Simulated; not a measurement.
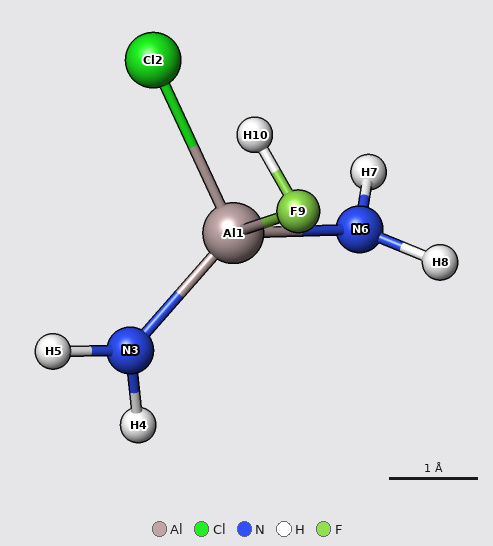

**Figure 1.** The input geometry (ball-and-stick view, seen at a tilt; atoms are numbered from 1 in the order of the input). Sticks mark near contacts.

Molecular dynamics, with input and output: AlN2H5ClF (part 1 of 3)

System: AlN2H5ClF.
Method: RKS PBE-D4/def2-SVP.

It belongs to a series of runs on one base structure; here: dynamics from the highest image of the converged band. Figures and captions count atoms from 1; the log counts them from 0 in places.

Input:
```yaml
crystal:
  periodic: [false, false, false]
  atoms:
    - { symbol: Al, position_ang: [0.02769, 0.200927, -0.072721] }
    - { symbol: Cl, position_ang: [0.02056, -0.050085, 2.151207] }
    - { symbol: "N", position_ang: [1.63284, -0.06723, -0.783465] }
    - { symbol: H, position_ang: [1.774358, -0.377205, -1.745749] }
    - { symbol: H, position_ang: [2.526243, -0.01209, -0.292755] }
    - { symbol: "N", position_ang: [-1.515212, -0.079029, -0.92728] }
    - { symbol: H, position_ang: [-2.169909, -0.821708, -0.67772] }
    - { symbol: H, position_ang: [-1.994817, 0.624556, -1.491161] }
    - { symbol: F, position_ang: [-0.061914, 2.136876, 0.535809] }
    - { symbol: H, position_ang: [-0.084039, 1.740786, 1.454637] }
basis:
  gaussian: { orbitals: def2-SVP }
hamiltonian:
  xc: pbe
  dispersion: d4
md:
  timestep: 0.5
  n_steps: 200
  ensemble: nve
  temperature: 300.0
  initial_velocities: maxwell_boltzmann
  seed: 10868
```

Run as:
```bash
dft run input.yaml --threads 2 --pin off --max-ram 3072MiB --backend cpu --events-out ev --progress --plain --runs-dir out
```

What the program printed:
```
Engine: dft, x86_64-unknown-linux-gnu
Functional definition: PBE
  parameter kappa = 0.804
  parameter beta = 0.06672455060314922
  exchange = pbe_x(kappa = kappa, mu = beta*pi^2/3)
  correlation = pbe_c(beta = beta)
1170 factors; their error is unknown
mean field evaluation 1: about -24859.3992 eV, gradient 9.3e1 eV
mean field evaluation 2: about -24790.8634 eV, gradient 1.7e2 eV
mean field evaluation 4: about -24876.2274 eV, gradient 1.6e1 eV
mean field evaluation 8: about -24876.6492 eV, gradient 1.3e-1 eV
mean field evaluation 16: about -24876.5874 eV, gradient 3.0e-4 eV
mean field -24876.58737538 eV, -914.1977240887 hartree, gradient 1.4e-5 eV, S^2 0.000000; 0 other end points of the search recorded, 0 dependent functions left out
the calculation of the forces begins
reference -24876.58741566 eV, -914.1977255690 hartree; 29, 29 occupied and 74, 74 virtual orbitals, 1170 factors
md step     0: t =     0.00 fs  T =   300.0 K  F+E_penalty+E_count = -24876.79018326 eV  E_kin = 0.310224 eV  conserved = -24876.47995926 eV  (28 SCF iters)
these checks for a lower state are left out or cut short: starts, cluster_reference, orbital_swaps, neighbouring_geometries, increment
1170 factors; their error is unknown
mean field -24876.57830371 eV, -914.1973907109 hartree, gradient 2.3e-5 eV, S^2 0.000000; 0 other end points of the search recorded, 0 dependent functions left out
the calculation of the forces begins
reference -24876.57834410 eV, -914.1973921953 hartree; 29, 29 occupied and 74, 74 virtual orbitals, 1170 factors
md step     1: t =     0.50 fs  T =   291.3 K  F+E_penalty+E_count = -24876.78095800 eV  E_kin = 0.301279 eV  conserved = -24876.47967928 eV  (28 SCF iters)
[... from here on the SCF iterations and repeated set-up lines of each step are left out, up to the last step ...]
md step     2: t =     1.00 fs  T =   268.8 K  F+E_penalty+E_count = -24876.75711136 eV  E_kin = 0.277986 eV  conserved = -24876.47912557 eV  (29 SCF iters)
md step     3: t =     1.50 fs  T =   240.4 K  F+E_penalty+E_count = -24876.72710979 eV  E_kin = 0.248579 eV  conserved = -24876.47853113 eV  (29 SCF iters)
md step     4: t =     2.00 fs  T =   214.9 K  F+E_penalty+E_count = -24876.70025743 eV  E_kin = 0.222179 eV  conserved = -24876.47807814 eV  (28 SCF iters)
md step     5: t =     2.50 fs  T =   199.1 K  F+E_penalty+E_count = -24876.68373921 eV  E_kin = 0.205864 eV  conserved = -24876.47787493 eV  (29 SCF iters)
md step     6: t =     3.00 fs  T =   196.2 K  F+E_penalty+E_count = -24876.68080211 eV  E_kin = 0.202840 eV  conserved = -24876.47796204 eV  (29 SCF iters)
md step     7: t =     3.50 fs  T =   204.8 K  F+E_penalty+E_count = -24876.69006483 eV  E_kin = 0.211747 eV  conserved = -24876.47831748 eV  (29 SCF iters)
md step     8: t =     4.00 fs  T =   219.6 K  F+E_penalty+E_count = -24876.70589743 eV  E_kin = 0.227045 eV  conserved = -24876.47885235 eV  (29 SCF iters)
md step     9: t =     4.50 fs  T =   232.6 K  F+E_penalty+E_count = -24876.71991914 eV  E_kin = 0.240514 eV  conserved = -24876.47940475 eV  (29 SCF iters)
md step    10: t =     5.00 fs  T =   235.9 K  F+E_penalty+E_count = -24876.72365084 eV  E_kin = 0.243897 eV  conserved = -24876.47975369 eV  (28 SCF iters)
md step    11: t =     5.50 fs  T =   224.6 K  F+E_penalty+E_count = -24876.71198664 eV  E_kin = 0.232296 eV  conserved = -24876.47969041 eV  (28 SCF iters)
md step    12: t =     6.00 fs  T =   200.3 K  F+E_penalty+E_count = -24876.68630566 eV  E_kin = 0.207153 eV  conserved = -24876.47915236 eV  (29 SCF iters)
md step    13: t =     6.50 fs  T =   171.0 K  F+E_penalty+E_count = -24876.65519809 eV  E_kin = 0.176851 eV  conserved = -24876.47834743 eV  (29 SCF iters)
md step    14: t =     7.00 fs  T =   148.3 K  F+E_penalty+E_count = -24876.63110765 eV  E_kin = 0.153394 eV  conserved = -24876.47771400 eV  (28 SCF iters)
md step    15: t =     7.50 fs  T =   141.2 K  F+E_penalty+E_count = -24876.62368837 eV  E_kin = 0.146042 eV  conserved = -24876.47764680 eV  (29 SCF iters)
md step    16: t =     8.00 fs  T =   150.6 K  F+E_penalty+E_count = -24876.63395962 eV  E_kin = 0.155774 eV  conserved = -24876.47818567 eV  (29 SCF iters)
md step    17: t =     8.50 fs  T =   169.0 K  F+E_penalty+E_count = -24876.65371013 eV  E_kin = 0.174725 eV  conserved = -24876.47898521 eV  (30 SCF iters)
md step    18: t =     9.00 fs  T =   184.7 K  F+E_penalty+E_count = -24876.67058473 eV  E_kin = 0.190988 eV  conserved = -24876.47959721 eV  (30 SCF iters)
md step    19: t =     9.50 fs  T =   188.6 K  F+E_penalty+E_count = -24876.67483785 eV  E_kin = 0.195071 eV  conserved = -24876.47976714 eV  (29 SCF iters)
md step    20: t =    10.00 fs  T =   177.8 K  F+E_penalty+E_count = -24876.66337926 eV  E_kin = 0.183868 eV  conserved = -24876.47951085 eV  (30 SCF iters)
md step    21: t =    10.50 fs  T =   155.5 K  F+E_penalty+E_count = -24876.63978095 eV  E_kin = 0.160772 eV  conserved = -24876.47900868 eV  (30 SCF iters)
md step    22: t =    11.00 fs  T =   128.8 K  F+E_penalty+E_count = -24876.61164179 eV  E_kin = 0.133170 eV  conserved = -24876.47847165 eV  (30 SCF iters)
md step    23: t =    11.50 fs  T =   105.6 K  F+E_penalty+E_count = -24876.58730394 eV  E_kin = 0.109239 eV  conserved = -24876.47806492 eV  (30 SCF iters)
md step    24: t =    12.00 fs  T =    92.1 K  F+E_penalty+E_count = -24876.57317184 eV  E_kin = 0.095284 eV  conserved = -24876.47788833 eV  (30 SCF iters)
md step    25: t =    12.50 fs  T =    91.0 K  F+E_penalty+E_count = -24876.57204107 eV  E_kin = 0.094060 eV  conserved = -24876.47798076 eV  (30 SCF iters)
md step    26: t =    13.00 fs  T =   100.7 K  F+E_penalty+E_count = -24876.58244077 eV  E_kin = 0.104117 eV  conserved = -24876.47832396 eV  (30 SCF iters)
md step    27: t =    13.50 fs  T =   116.2 K  F+E_penalty+E_count = -24876.59896291 eV  E_kin = 0.120128 eV  conserved = -24876.47883531 eV  (29 SCF iters)
md step    28: t =    14.00 fs  T =   129.9 K  F+E_penalty+E_count = -24876.61366202 eV  E_kin = 0.134302 eV  conserved = -24876.47936036 eV  (28 SCF iters)
md step    29: t =    14.50 fs  T =   134.3 K  F+E_penalty+E_count = -24876.61857961 eV  E_kin = 0.138892 eV  conserved = -24876.47968778 eV  (28 SCF iters)
md step    30: t =    15.00 fs  T =   125.2 K  F+E_penalty+E_count = -24876.60906074 eV  E_kin = 0.129443 eV  conserved = -24876.47961802 eV  (27 SCF iters)
md step    31: t =    15.50 fs  T =   104.1 K  F+E_penalty+E_count = -24876.58671539 eV  E_kin = 0.107623 eV  conserved = -24876.47909286 eV  (29 SCF iters)
md step    32: t =    16.00 fs  T =    79.1 K  F+E_penalty+E_count = -24876.56007706 eV  E_kin = 0.081766 eV  conserved = -24876.47831114 eV  (29 SCF iters)
md step    33: t =    16.50 fs  T =    61.6 K  F+E_penalty+E_count = -24876.54136343 eV  E_kin = 0.063672 eV  conserved = -24876.47769159 eV  (29 SCF iters)
md step    34: t =    17.00 fs  T =    60.4 K  F+E_penalty+E_count = -24876.54009846 eV  E_kin = 0.062483 eV  conserved = -24876.47761535 eV  (29 SCF iters)
md step    35: t =    17.50 fs  T =    76.7 K  F+E_penalty+E_count = -24876.55744724 eV  E_kin = 0.079317 eV  conserved = -24876.47812985 eV  (28 SCF iters)
md step    36: t =    18.00 fs  T =   103.1 K  F+E_penalty+E_count = -24876.58551840 eV  E_kin = 0.106609 eV  conserved = -24876.47890987 eV  (30 SCF iters)
md step    37: t =    18.50 fs  T =   128.3 K  F+E_penalty+E_count = -24876.61217870 eV  E_kin = 0.132658 eV  conserved = -24876.47952023 eV  (30 SCF iters)
md step    38: t =    19.00 fs  T =   143.0 K  F+E_penalty+E_count = -24876.62762984 eV  E_kin = 0.147924 eV  conserved = -24876.47970587 eV  (30 SCF iters)
md step    39: t =    19.50 fs  T =   144.1 K  F+E_penalty+E_count = -24876.62846810 eV  E_kin = 0.148993 eV  conserved = -24876.47947555 eV  (29 SCF iters)
md step    40: t =    20.00 fs  T =   134.2 K  F+E_penalty+E_count = -24876.61780008 eV  E_kin = 0.138797 eV  conserved = -24876.47900344 eV  (30 SCF iters)
md step    41: t =    20.50 fs  T =   120.1 K  F+E_penalty+E_count = -24876.60270539 eV  E_kin = 0.124208 eV  conserved = -24876.47849721 eV  (30 SCF iters)
md step    42: t =    21.00 fs  T =   109.2 K  F+E_penalty+E_count = -24876.59101518 eV  E_kin = 0.112896 eV  conserved = -24876.47811892 eV  (30 SCF iters)
md step    43: t =    21.50 fs  T =   107.1 K  F+E_penalty+E_count = -24876.58868275 eV  E_kin = 0.110718 eV  conserved = -24876.47796441 eV  (31 SCF iters)
md step    44: t =    22.00 fs  T =   116.1 K  F+E_penalty+E_count = -24876.59817323 eV  E_kin = 0.120105 eV  conserved = -24876.47806783 eV  (31 SCF iters)
md step    45: t =    22.50 fs  T =   134.9 K  F+E_penalty+E_count = -24876.61787291 eV  E_kin = 0.139466 eV  conserved = -24876.47840690 eV  (30 SCF iters)
md step    46: t =    23.00 fs  T =   158.2 K  F+E_penalty+E_count = -24876.64246530 eV  E_kin = 0.163566 eV  conserved = -24876.47889942 eV  (30 SCF iters)
md step    47: t =    23.50 fs  T =   178.8 K  F+E_penalty+E_count = -24876.66430615 eV  E_kin = 0.184907 eV  conserved = -24876.47939953 eV  (28 SCF iters)
md step    48: t =    24.00 fs  T =   189.6 K  F+E_penalty+E_count = -24876.67579469 eV  E_kin = 0.196080 eV  conserved = -24876.47971493 eV  (28 SCF iters)
md step    49: t =    24.50 fs  T =   186.4 K  F+E_penalty+E_count = -24876.67238849 eV  E_kin = 0.192719 eV  conserved = -24876.47966948 eV  (29 SCF iters)
md step    50: t =    25.00 fs  T =   170.2 K  F+E_penalty+E_count = -24876.65523072 eV  E_kin = 0.176020 eV  conserved = -24876.47921122 eV  (29 SCF iters)
md step    51: t =    25.50 fs  T =   148.2 K  F+E_penalty+E_count = -24876.63175741 eV  E_kin = 0.153251 eV  conserved = -24876.47850600 eV  (29 SCF iters)
md step    52: t =    26.00 fs  T =   130.6 K  F+E_penalty+E_count = -24876.61298895 eV  E_kin = 0.135079 eV  conserved = -24876.47790995 eV  (29 SCF iters)
md step    53: t =    26.50 fs  T =   126.0 K  F+E_penalty+E_count = -24876.60807921 eV  E_kin = 0.130311 eV  conserved = -24876.47776780 eV  (28 SCF iters)
md step    54: t =    27.00 fs  T =   136.4 K  F+E_penalty+E_count = -24876.61917158 eV  E_kin = 0.141010 eV  conserved = -24876.47816178 eV  (28 SCF iters)
md step    55: t =    27.50 fs  T =   156.0 K  F+E_penalty+E_count = -24876.64019580 eV  E_kin = 0.161351 eV  conserved = -24876.47884447 eV  (28 SCF iters)
md step    56: t =    28.00 fs  T =   175.2 K  F+E_penalty+E_count = -24876.66055138 eV  E_kin = 0.181122 eV  conserved = -24876.47942973 eV  (29 SCF iters)
md step    57: t =    28.50 fs  T =   185.0 K  F+E_penalty+E_count = -24876.67092918 eV  E_kin = 0.191277 eV  conserved = -24876.47965258 eV  (29 SCF iters)
md step    58: t =    29.00 fs  T =   181.8 K  F+E_penalty+E_count = -24876.66746474 eV  E_kin = 0.187986 eV  conserved = -24876.47947859 eV  (29 SCF iters)
md step    59: t =    29.50 fs  T =   167.7 K  F+E_penalty+E_count = -24876.65246917 eV  E_kin = 0.173426 eV  conserved = -24876.47904334 eV  (29 SCF iters)
md step    60: t =    30.00 fs  T =   148.9 K  F+E_penalty+E_count = -24876.63247619 eV  E_kin = 0.153937 eV  conserved = -24876.47853895 eV  (30 SCF iters)
md step    61: t =    30.50 fs  T =   132.6 K  F+E_penalty+E_count = -24876.61527637 eV  E_kin = 0.137143 eV  conserved = -24876.47813386 eV  (31 SCF iters)
md step    62: t =    31.00 fs  T =   125.0 K  F+E_penalty+E_count = -24876.60721500 eV  E_kin = 0.129274 eV  conserved = -24876.47794112 eV  (31 SCF iters)
md step    63: t =    31.50 fs  T =   128.9 K  F+E_penalty+E_count = -24876.61133257 eV  E_kin = 0.133321 eV  conserved = -24876.47801188 eV  (29 SCF iters)
md step    64: t =    32.00 fs  T =   143.3 K  F+E_penalty+E_count = -24876.62651575 eV  E_kin = 0.148182 eV  conserved = -24876.47833384 eV  (29 SCF iters)
md step    65: t =    32.50 fs  T =   163.3 K  F+E_penalty+E_count = -24876.64771477 eV  E_kin = 0.168889 eV  conserved = -24876.47882606 eV  (29 SCF iters)
md step    66: t =    33.00 fs  T =   181.8 K  F+E_penalty+E_count = -24876.66728704 eV  E_kin = 0.187948 eV  conserved = -24876.47933871 eV  (29 SCF iters)
md step    67: t =    33.50 fs  T =   191.2 K  F+E_penalty+E_count = -24876.67742015 eV  E_kin = 0.197745 eV  conserved = -24876.47967483 eV  (30 SCF iters)
md step    68: t =    34.00 fs  T =   187.2 K  F+E_penalty+E_count = -24876.67321382 eV  E_kin = 0.193558 eV  conserved = -24876.47965630 eV  (30 SCF iters)
md step    69: t =    34.50 fs  T =   170.3 K  F+E_penalty+E_count = -24876.65534668 eV  E_kin = 0.176117 eV  conserved = -24876.47922994 eV  (30 SCF iters)
md step    70: t =    35.00 fs  T =   147.1 K  F+E_penalty+E_count = -24876.63071994 eV  E_kin = 0.152163 eV  conserved = -24876.47855656 eV  (30 SCF iters)
md step    71: t =    35.50 fs  T =   127.5 K  F+E_penalty+E_count = -24876.60984511 eV  E_kin = 0.131864 eV  conserved = -24876.47798107 eV  (29 SCF iters)
md step    72: t =    36.00 fs  T =   119.7 K  F+E_penalty+E_count = -24876.60157199 eV  E_kin = 0.123736 eV  conserved = -24876.47783553 eV  (30 SCF iters)
md step    73: t =    36.50 fs  T =   125.7 K  F+E_penalty+E_count = -24876.60813514 eV  E_kin = 0.129939 eV  conserved = -24876.47819598 eV  (30 SCF iters)
md step    74: t =    37.00 fs  T =   140.4 K  F+E_penalty+E_count = -24876.62403085 eV  E_kin = 0.145208 eV  conserved = -24876.47882289 eV  (30 SCF iters)
md step    75: t =    37.50 fs  T =   154.9 K  F+E_penalty+E_count = -24876.63956805 eV  E_kin = 0.160216 eV  conserved = -24876.47935189 eV  (30 SCF iters)
md step    76: t =    38.00 fs  T =   161.3 K  F+E_penalty+E_count = -24876.64635158 eV  E_kin = 0.166809 eV  conserved = -24876.47954294 eV  (30 SCF iters)
md step    77: t =    38.50 fs  T =   156.4 K  F+E_penalty+E_count = -24876.64105581 eV  E_kin = 0.161682 eV  conserved = -24876.47937374 eV  (30 SCF iters)
md step    78: t =    39.00 fs  T =   142.1 K  F+E_penalty+E_count = -24876.62596627 eV  E_kin = 0.146993 eV  conserved = -24876.47897284 eV  (30 SCF iters)
md step    79: t =    39.50 fs  T =   124.4 K  F+E_penalty+E_count = -24876.60712915 eV  E_kin = 0.128617 eV  conserved = -24876.47851198 eV  (29 SCF iters)
md step    80: t =    40.00 fs  T =   109.8 K  F+E_penalty+E_count = -24876.59168661 eV  E_kin = 0.113547 eV  conserved = -24876.47813980 eV  (30 SCF iters)
md step    81: t =    40.50 fs  T =   104.0 K  F+E_penalty+E_count = -24876.58547961 eV  E_kin = 0.107521 eV  conserved = -24876.47795879 eV  (30 SCF iters)
md step    82: t =    41.00 fs  T =   109.6 K  F+E_penalty+E_count = -24876.59136000 eV  E_kin = 0.113340 eV  conserved = -24876.47801996 eV  (30 SCF iters)
md step    83: t =    41.50 fs  T =   125.8 K  F+E_penalty+E_count = -24876.60835688 eV  E_kin = 0.130041 eV  conserved = -24876.47831593 eV  (29 SCF iters)
md step    84: t =    42.00 fs  T =   148.0 K  F+E_penalty+E_count = -24876.63182253 eV  E_kin = 0.153052 eV  conserved = -24876.47877095 eV  (30 SCF iters)
md step    85: t =    42.50 fs  T =   169.7 K  F+E_penalty+E_count = -24876.65469063 eV  E_kin = 0.175451 eV  conserved = -24876.47923984 eV  (30 SCF iters)
md step    86: t =    43.00 fs  T =   184.0 K  F+E_penalty+E_count = -24876.66980471 eV  E_kin = 0.190268 eV  conserved = -24876.47953642 eV  (30 SCF iters)
md step    87: t =    43.50 fs  T =   186.9 K  F+E_penalty+E_count = -24876.67280984 eV  E_kin = 0.193305 eV  conserved = -24876.47950511 eV  (30 SCF iters)
md step    88: t =    44.00 fs  T =   179.2 K  F+E_penalty+E_count = -24876.66446618 eV  E_kin = 0.185346 eV  conserved = -24876.47912054 eV  (29 SCF iters)
md step    89: t =    44.50 fs  T =   166.7 K  F+E_penalty+E_count = -24876.65089549 eV  E_kin = 0.172343 eV  conserved = -24876.47855232 eV  (30 SCF iters)
md step    90: t =    45.00 fs  T =   157.4 K  F+E_penalty+E_count = -24876.64088831 eV  E_kin = 0.162778 eV  conserved = -24876.47811041 eV  (30 SCF iters)
md step    91: t =    45.50 fs  T =   157.8 K  F+E_penalty+E_count = -24876.64120080 eV  E_kin = 0.163145 eV  conserved = -24876.47805627 eV  (29 SCF iters)
```

The PBE-D4/def2-SVP dynamics run behind this (10 atoms in its input) needed 2.8 min (wall time) on 2 threads of Intel Xeon 6975P-C (Granite Rapids), with a peak memory of 0.16 GiB. The host was shared, and the program was a development build.
